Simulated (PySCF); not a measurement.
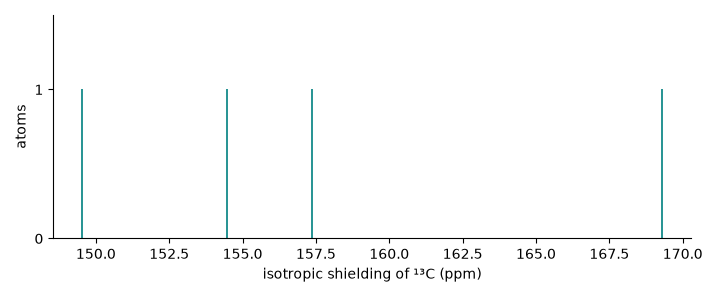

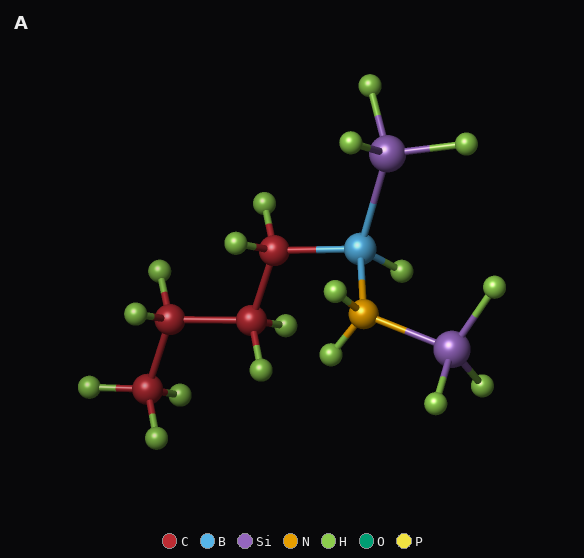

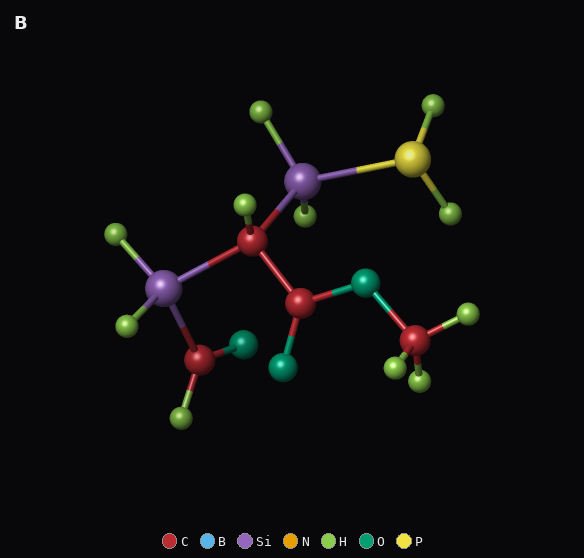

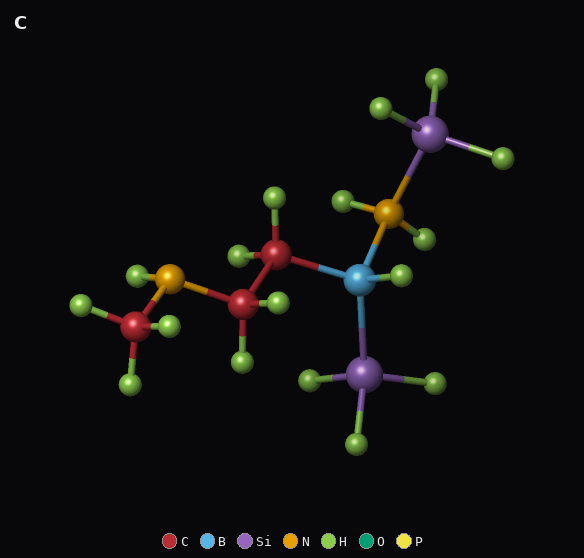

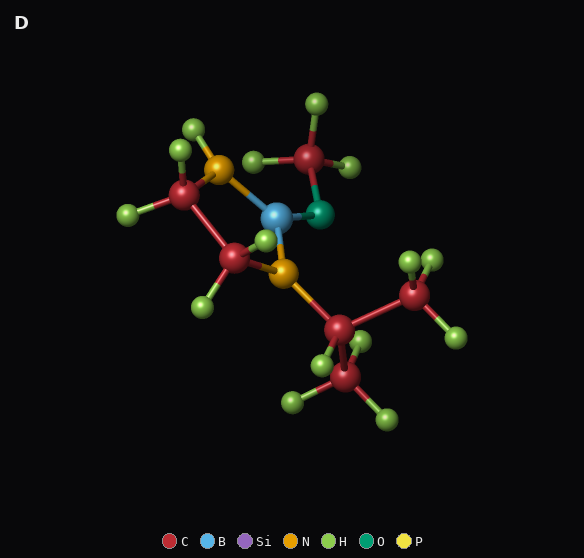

The sticks are computed shieldings of one of the molecules, for one fixed geometry (GFN2-xTB) with near-equal lines merged to their mean. Low shielding means a high chemical shift. Method: GIAO PBE0/pcSseg-1 NMR shielding, non-relativistic, gas phase (PySCF 2.14.0).

**Match the spectrum to a structure.**

A, `CCCC[B@@H-]([SiH3])[NH2+][SiH3]`. Its 4 C atoms give lines at 149.5, 154.5, 157.4, 169.3 ppm.

The geometry is semi-empirical. Around B, P, Si such bond lengths and angles can be off by a tenth of an ångström or more and by several degrees, and values that hang on the shape move with them.

Timing: 4 timed runs behind this (PBE0/pcSseg-1 NMR shielding; inputs of 21 to 26 atoms) took 2.5 to 3.3 min of wall time each, on one thread of Intel Xeon at 2.5 GHz. The hosts were shared with other jobs.
